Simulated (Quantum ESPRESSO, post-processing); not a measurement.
# BeS, zinc blende or diamond type, strained in the (001) plane: a series in biaxial strain in the plane, part 6 of 6

What law, if any, do the results for BeS, zinc blende or diamond type, strained in the (001) plane follow against biaxial strain in the plane?

Quantum ESPRESSO 7.5; plane-wave DFT, PBE, GBRV ultrasoft pseudopotentials.

So far. Step 9 (Relaxing cell and ions, 3 %):  The last row is no step: it is a fresh SCF in the final cell with a new plane-wave basis, +0 meV from the row before.

The structure was built from a prototype and need not be the compound's stable phase.

**12. Relaxing cell and ions, 4 %**

File m8.relax.in:

```
&control
  prefix = 'm8.relax'
  outdir = './out'
  pseudo_dir = './pseudo'
  nstep = 40
  forc_conv_thr = 0.001
  calculation = 'vc-relax'
/
&system
  ibrav = 0
  nat = 4
  ntyp = 2
  ecutwfc = 50
  ecutrho = 250
  occupations = 'fixed'
/
&electrons
  conv_thr = 1e-10
  mixing_beta = 0.6
  electron_maxstep = 120
/
&ions
/
&cell
  cell_dofree = 'z'
  press_conv_thr = 0.3
/
ATOMIC_SPECIES
  Be  9.0122  be_pbe_v1.4.uspp.F.UPF
  S   32.0600  s_pbe_v1.4.uspp.F.UPF
CELL_PARAMETERS angstrom
  3.58696956592000 0.00000000000000 0.00000000000000
  0.00000000000000 3.58696956592000 0.00000000000000
  0.00000000000000 0.00000000000000 4.87754395200000
ATOMIC_POSITIONS crystal
  Be  0.000000000000 0.000000000000 0.000000000000
  S   0.500000000000 0.000000000000 0.249999986900
  Be  0.500000000000 0.500000000000 0.500000000000
  S   0.000000000000 0.500000000000 0.750000013100
K_POINTS automatic
  8 8 6 0 0 0
```

On the command line:

```bash
$ OMP_NUM_THREADS=1 mpirun -n 4 pw.x -nk 4 -in m8.relax.in > m8.relax.out
```

Log:

```text
[banner, memory and clock lines left out]
Program PWSCF v.7.5 starts
[...]
Message from routine setup:
[...]
number of electrons       =        20.00
     number of Kohn-Sham states=           10
     kinetic-energy cutoff     =      50.0000  Ry
     charge density cutoff     =     250.0000  Ry
[...]
number of k points=    60
[...]
Dense  grid:    28195 G-vectors     FFT dimensions: (  36,  36,  48)
[...]
Starting wfcs are   18 randomized atomic wfcs
[...]
estimated scf accuracy    <       0.08164654 Ry
[...]
estimated scf accuracy    <       0.00777033 Ry
[...]
estimated scf accuracy    <       0.00089243 Ry
[...]
estimated scf accuracy    <       0.00014761 Ry
[...]
estimated scf accuracy    <       0.00081681 Ry
[...]
estimated scf accuracy    <       0.00001112 Ry
[...]
estimated scf accuracy    <       0.00000204 Ry
[...]
estimated scf accuracy    <       0.00000002 Ry
[...]
estimated scf accuracy    <       0.00000025 Ry
[...]
estimated scf accuracy    <       0.00000009 Ry
[...]
estimated scf accuracy    <          8.4E-09 Ry
[...]
highest occupied level (ev):     4.5698
!    total energy              =    -104.99565365 Ry
     estimated scf accuracy    <          6.2E-11 Ry
[...]
one-electron contribution =     -35.97546591 Ry
     hartree contribution      =      16.51471629 Ry
     xc contribution           =     -26.98910151 Ry
     ewald contribution        =     -58.54580251 Ry
     convergence has been achieved in  12 iterations
[...]
Total force =     0.000000     Total SCF correction =     0.000001
[...]
estimated scf accuracy    <       0.00001121 Ry
[...]
estimated scf accuracy    <       0.00000097 Ry
[...]
estimated scf accuracy    <       0.00000009 Ry
[...]
estimated scf accuracy    <       0.00000001 Ry
[...]
estimated scf accuracy    <       0.00000003 Ry
[...]
highest occupied level (ev):     4.6638
!    total energy              =    -104.99637128 Ry
     estimated scf accuracy    <          8.3E-12 Ry
[...]
one-electron contribution =     -35.77945971 Ry
     hartree contribution      =      16.46936588 Ry
     xc contribution           =     -27.00074853 Ry
     ewald contribution        =     -58.68552892 Ry
     convergence has been achieved in   6 iterations
[...]
Total force =     0.000000     Total SCF correction =     0.000001
[...]
estimated scf accuracy    <       0.00001322 Ry
[...]
estimated scf accuracy    <       0.00000117 Ry
[...]
estimated scf accuracy    <       0.00000010 Ry
[...]
estimated scf accuracy    <       0.00000002 Ry
[...]
estimated scf accuracy    <       0.00000003 Ry
[...]
estimated scf accuracy    <          9.2E-12 Ry
[...]
estimated scf accuracy    <          5.7E-11 Ry
[...]
estimated scf accuracy    <          2.0E-12 Ry
[...]
estimated scf accuracy    <          9.3E-12 Ry
[...]
estimated scf accuracy    <          1.2E-12 Ry
[...]
highest occupied level (ev):     4.7682
!    total energy              =    -104.99696564 Ry
     estimated scf accuracy    <          1.3E-14 Ry
[...]
one-electron contribution =     -35.56004073 Ry
     hartree contribution      =      16.41838086 Ry
     xc contribution           =     -27.01364254 Ry
     ewald contribution        =     -58.84166323 Ry
     convergence has been achieved in  11 iterations
[...]
Total force =     0.000000     Total SCF correction =     0.000000
[...]
estimated scf accuracy    <       0.00002363 Ry
[...]
estimated scf accuracy    <       0.00000305 Ry
[...]
estimated scf accuracy    <       0.00000020 Ry
[...]
estimated scf accuracy    <       0.00000002 Ry
[...]
estimated scf accuracy    <       0.00000002 Ry
[...]
estimated scf accuracy    <          5.8E-09 Ry
[...]
estimated scf accuracy    <          4.0E-10 Ry
[...]
estimated scf accuracy    <          2.7E-11 Ry
[...]
estimated scf accuracy    <          2.4E-11 Ry
[...]
estimated scf accuracy    <          6.0E-12 Ry
[...]
highest occupied level (ev):     4.9272
!    total energy              =    -104.99746783 Ry
     estimated scf accuracy    <          9.5E-13 Ry
[...]
one-electron contribution =     -35.22320232 Ry
     hartree contribution      =      16.33967054 Ry
     xc contribution           =     -27.03316829 Ry
     ewald contribution        =     -59.08076775 Ry
     convergence has been achieved in  11 iterations
[...]
Total force =     0.000000     Total SCF correction =     0.000000
[...]
estimated scf accuracy    <       0.00000895 Ry
[...]
estimated scf accuracy    <       0.00000082 Ry
[...]
estimated scf accuracy    <       0.00000007 Ry
[...]
estimated scf accuracy    <       0.00000001 Ry
[...]
estimated scf accuracy    <       0.00000002 Ry
[...]
estimated scf accuracy    <          8.3E-12 Ry
[...]
estimated scf accuracy    <          4.9E-11 Ry
[...]
estimated scf accuracy    <          2.0E-12 Ry
[...]
estimated scf accuracy    <          6.2E-12 Ry
[...]
estimated scf accuracy    <          1.5E-12 Ry
[...]
highest occupied level (ev):     5.0182
!    total energy              =    -104.99754173 Ry
     estimated scf accuracy    <          5.5E-16 Ry
[...]
one-electron contribution =     -35.02893550 Ry
     hartree contribution      =      16.29403616 Ry
     xc contribution           =     -27.04427944 Ry
     ewald contribution        =     -59.21836296 Ry
     convergence has been achieved in  11 iterations
[...]
Total force =     0.000000     Total SCF correction =     0.000000
[...]
number of electrons       =        20.00
     number of Kohn-Sham states=           10
     kinetic-energy cutoff     =      50.0000  Ry
     charge density cutoff     =     250.0000  Ry
[...]
number of k points=    60
[...]
Dense  grid:    27289 G-vectors     FFT dimensions: (  36,  36,  45)
[...]
Starting wfcs are   18 randomized atomic wfcs
[...]
estimated scf accuracy    <       0.08256329 Ry
[...]
estimated scf accuracy    <       0.00662369 Ry
[...]
estimated scf accuracy    <       0.00047039 Ry
[...]
estimated scf accuracy    <       0.00006665 Ry
[...]
estimated scf accuracy    <       0.00054890 Ry
[...]
estimated scf accuracy    <       0.00000520 Ry
[...]
estimated scf accuracy    <       0.00000195 Ry
[...]
estimated scf accuracy    <       0.00000038 Ry
[...]
estimated scf accuracy    <          1.5E-09 Ry
[...]
estimated scf accuracy    <       0.00000002 Ry
[...]
estimated scf accuracy    <          1.7E-10 Ry
[...]
estimated scf accuracy    <          3.3E-11 Ry
[...]
estimated scf accuracy    <          3.5E-11 Ry
[...]
estimated scf accuracy    <          6.5E-12 Ry
[...]
highest occupied level (ev):     5.0182
!    total energy              =    -104.99753706 Ry
     estimated scf accuracy    <          6.8E-13 Ry
[...]
one-electron contribution =     -35.02893191 Ry
     hartree contribution      =      16.29402832 Ry
     xc contribution           =     -27.04427052 Ry
     ewald contribution        =     -59.21836296 Ry
     convergence has been achieved in  15 iterations
[...]
Total force =     0.000097     Total SCF correction =     0.000000
[...]
```

Run time: 93 s. Hardware: 4 MPI ranks of Intel Xeon Platinum 8488C (Sapphire Rapids), shared host; peak memory 0.39 GiB.

Relaxation path:

```
step  energy less that of the first step (eV)  largest force (eV/Å)  volume (Å³)
   1                                   0.0000                0.0000        62.76
   2                                  -0.0098                0.0000        62.32
   3                                  -0.0178                0.0000        61.85
   4                                  -0.0247                0.0000        61.14
   5                                  -0.0257                0.0000        60.74
   6                                  -0.0256                0.0018        60.74
```

```
conventional cell, symmetrised  before  after  change
                         a (Å)   3.587  3.587  +0.0 %
                         b (Å)   3.587  3.587  +0.0 %
                         c (Å)   4.878  4.721  -3.2 %
              volume (Å³/atom)   15.69  15.18  -3.2 %
```

The relaxed structure:

```xyz
4
Lattice="3.5870 0.0000 0.0000 0.0000 3.5870 0.0000 0.0000 0.0000 4.7205" Properties=species:S:1:pos:R:3 pbc="T T T"
Be    0.0000    0.0000    0.0000
S     1.7935    0.0000    1.1801
Be    1.7935    1.7935    2.3603
S     0.0000    1.7935    3.5404
```

 The last row is no step: it is a fresh SCF in the final cell with a new plane-wave basis, +0 meV from the row before.

This step gave:

* free energy: -1428.5643 eV
* valence top, on the run's zero: 5.018 eV

**13. Ground state, 4 %**

File m8.scf.in:

```
&control
  prefix = 'm8.scf'
  outdir = './out'
  pseudo_dir = './pseudo'
  calculation = 'scf'
  tprnfor = .true.
/
&system
  ibrav = 0
  nat = 4
  ntyp = 2
  ecutwfc = 40
  ecutrho = 200
  occupations = 'fixed'
  nbnd = 14
/
&electrons
  conv_thr = 1e-09
  mixing_beta = 0.6
  electron_maxstep = 120
/
ATOMIC_SPECIES
  Be  9.0122  be_pbe_v1.4.uspp.F.UPF
  S   32.0600  s_pbe_v1.4.uspp.F.UPF
CELL_PARAMETERS angstrom
  3.58696956600000 0.00000000000000 0.00000000000000
  0.00000000000000 3.58696956600000 0.00000000000000
  0.00000000000000 0.00000000000000 4.72052482000000
ATOMIC_POSITIONS crystal
  Be  0.000000000000 0.000000000000 0.000000000000
  S   0.500000000000 0.000000000000 0.250000024500
  Be  0.500000000000 0.500000000000 0.500000000000
  S   0.000000000000 0.500000000000 0.749999975500
K_POINTS automatic
  8 8 6 0 0 0
```

On the command line:

```bash
$ OMP_NUM_THREADS=1 mpirun -n 4 pw.x -nk 4 -in m8.scf.in > m8.scf.out
```

Log:

```text
[banner, memory and clock lines left out]
Program PWSCF v.7.5 starts
[...]
Message from routine setup:
[...]
number of electrons       =        20.00
     number of Kohn-Sham states=           14
     kinetic-energy cutoff     =      40.0000  Ry
     charge density cutoff     =     200.0000  Ry
[...]
number of k points=    60
[...]
Dense  grid:    19565 G-vectors     FFT dimensions: (  32,  32,  45)
[...]
Starting wfcs are   18 randomized atomic wfcs
[...]
estimated scf accuracy    <       0.08167378 Ry
[...]
estimated scf accuracy    <       0.00733469 Ry
[...]
estimated scf accuracy    <       0.00053664 Ry
[...]
estimated scf accuracy    <       0.00003545 Ry
[...]
estimated scf accuracy    <       0.00001709 Ry
[...]
estimated scf accuracy    <       0.00000005 Ry
[...]
estimated scf accuracy    <       0.00000010 Ry
[...]
estimated scf accuracy    <       0.00000003 Ry
[...]
estimated scf accuracy    <          2.7E-09 Ry
[...]
highest occupied, lowest unoccupied level (ev):     5.0183    7.7404
!    total energy              =    -104.99702917 Ry
     estimated scf accuracy    <          6.9E-10 Ry
[...]
one-electron contribution =     -35.02730326 Ry
     hartree contribution      =      16.29168363 Ry
     xc contribution           =     -27.04304658 Ry
     ewald contribution        =     -59.21836297 Ry
     convergence has been achieved in  10 iterations
[...]
Total force =     0.000104     Total SCF correction =     0.000000
[...]
```

Run time: 14 s. Hardware: 4 MPI ranks; peak memory 0.32 GiB; 54 s of CPU time.

Read from the output:

```
free energy                          : -1428.5574 eV
conduction bottom, on the run's zero : 7.740 eV
gap by band count                    : 2.722 eV
```

**14. Complex band structure, 4 %**

File m8.cbs.in:

```
&inputcond
  outdir = './out'
  prefixl = 'm8.scf'
  band_file = 'm8.cbs'
  ikind = 0
  ewind = 4.0
  epsproj = 1e-05
  nz1 = 7
  energy0 = 4.95
  denergy = -0.15
/
3
  0.00000000 0.00000000 1.00000000
  0.50000000 0.00000000 1.00000000
  0.50000000 0.50000000 1.00000000
41
```

On the command line:

```bash
$ OMP_NUM_THREADS=1 mpirun -n 4 pwcond.x -in m8.cbs.in > m8.cbs.out
```

Log:

```text
[banner, memory and clock lines left out]
Program PWCOND v.7.5 starts
[citation notice left out]

[...]
./out/m8.scf.save/

     IMPORTANT: XC functional enforced from input :
     Exchange-correlation= PBE
                           (   1   4   3   4   0   0   0)
     Any further DFT definition will be discarded
     Please, verify this is what you really want

     Reading collected, re-writing distributed wavefunctions

===== INPUT FILE containing the left lead =====

     GEOMETRY:

     lattice parameter (alat)  =       6.7784  a.u.
[...]
Left moving states:
   k1(2pi/a)   k2(2pi/a)   E-Ef (eV)
  -0.2557065   0.0000000   4.8000000
   0.2928807  -0.0000000   4.8000000
[... further energies and points left out ...]
---  E-Ef =   -0.9000000  k =    0.5000000   0.5000000
---  ie =         40  ik =          3
 Nchannels of the left tip =            0
 Right moving states:
   k1(2pi/a)   k2(2pi/a)   E-Ef (eV)
 Left moving states:
   k1(2pi/a)   k2(2pi/a)   E-Ef (eV)

---  E-Ef =   -1.0500000  k =    0.5000000   0.5000000
---  ie =         41  ik =          3
 Nchannels of the left tip =            0
 Right moving states:
   k1(2pi/a)   k2(2pi/a)   E-Ef (eV)
 Left moving states:
   k1(2pi/a)   k2(2pi/a)   E-Ef (eV)

[...]
```

Elapsed: 2.1 min, on 4 MPI ranks; peak memory 0.28 GiB; 8.4 min of CPU time.

K across = (0, 0) in the cell's reciprocal vectors; values within 0.0025 1/Å of each other count once, columns are sorted by size at each energy, a dash where no further value was kept. Im kz of the slowest decaying states against energy, zero at the highest filled level of the SCF mesh:

```
energy (eV)  decay 1 (Å⁻¹)  decay 2 (Å⁻¹)  decay 3 (Å⁻¹)
      -1.05          0.736           1.55           1.77
      -0.75          0.709           1.50           1.74
      -0.30          0.055          0.668           1.41
       0.00          0.016          0.216          0.638
       0.30          0.157          0.288          0.607
       0.75          0.233          0.354          0.555
       1.05          0.264          0.383          0.517
       1.35          0.286          0.404          0.475
       1.80          0.308          0.399          0.424
       2.10          0.315          0.334           0.43
       2.55          0.183          0.319          0.431
       2.85          0.316          0.427          0.711
       3.15           0.31          0.418          0.616
       3.60          0.292          0.396          0.455
       3.90          0.274          0.331          0.376
       4.20          0.158           0.25           0.35
       4.65          0.196          0.297           1.30
       4.95          0.133          0.248           1.28
```

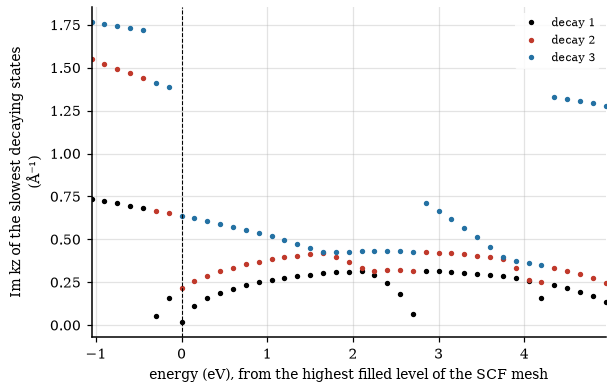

Im kz of the slowest decaying states, plotted against energy.

**15. The series side by side**

The series in one table, energies over the lowest:

```
biaxial strain in the plane  energy (eV)  gap on the mesh (eV)  peak of the slowest decay at Γ (1/Å)  energy of that peak over the valence top (eV)  peak of the slowest decay at (1/2, 0) (1/Å)
                       -4 %       0.1077                 2.705                                 0.359                                           2.55                                            -
                       -3 %       0.0592                 2.823                                 0.354                                           2.55                                            -
                       -2 %       0.0257                 2.937                                 0.349                                           2.55                                            -
                       -1 %       0.0063                 3.046                                 0.344                                           2.55                                            -
                        0 %       0.0000                  3.15                                 0.339                                           2.55                                            -
                        1 %       0.0061                 3.029                                 0.333                                            2.4                                            -
                        2 %       0.0236                 2.918                                 0.327                                           2.25                                            -
                        3 %       0.0514                 2.816                                 0.322                                           2.25                                            -
                        4 %       0.0902                 2.722                                 0.315                                            2.1                                        0.413
```

**16. By hand**

Within ±2 % E = 61.6 eV × ε². With E = V M ε² for equal strain along both axes, M = 61.6/58.02 Å³ × 160.2 = 170 GPa.

**17. Results**

```yaml
gap_on_the_mesh_at_minus_4_and_at_4: 2.71, 2.72 eV
peak_of_the_slowest_decay_at_gamma_at_minus_4_and_at_4: 0.36, 0.32 1/Å
energy_of_that_peak_over_the_valence_top_at_minus_4_and_at_4: 2.55, 2.10 eV
biaxial_modulus_with_c_free: 170 GPa
```

In words: The series holds 9 members; biaxial modulus, with c free: 170 GPa (PBE, GBRV ultrasoft). From -4 % to 4 % the gap on the mesh goes from 2.71 to 2.72 eV by way of 3.15 at 0 %. Strain of either sign splits the degenerate band edges, which is one way to get a peak at zero. From -4 % to 4 % the peak of the slowest decay at Γ falls from 0.36 to 0.32 1/Å. From -4 % to 4 % the energy of that peak over the valence top falls from 2.55 to 2.10 eV. Atoms keep their symmetric sites, so polar or tilted distortions are left out; semilocal gaps and decay constants are too small; no spin-orbit coupling; three points across.

[Logs are printed without paths, hosts, clocks, repeated set-up lines and the standing remarks that a program may print on its own settings, such as how far it seeks lower states.]

[Hosts, paths, dates, database ids (printed as entryN), source tags and the programs' standing remarks are cut or masked in the printed files.]

[Maps of the electrostatic potential energy from the unnamed code leave out the sawtooth potential of an applied field or a dipole correction, so their vacuum need not be flat; planar profiles and work functions include it.]
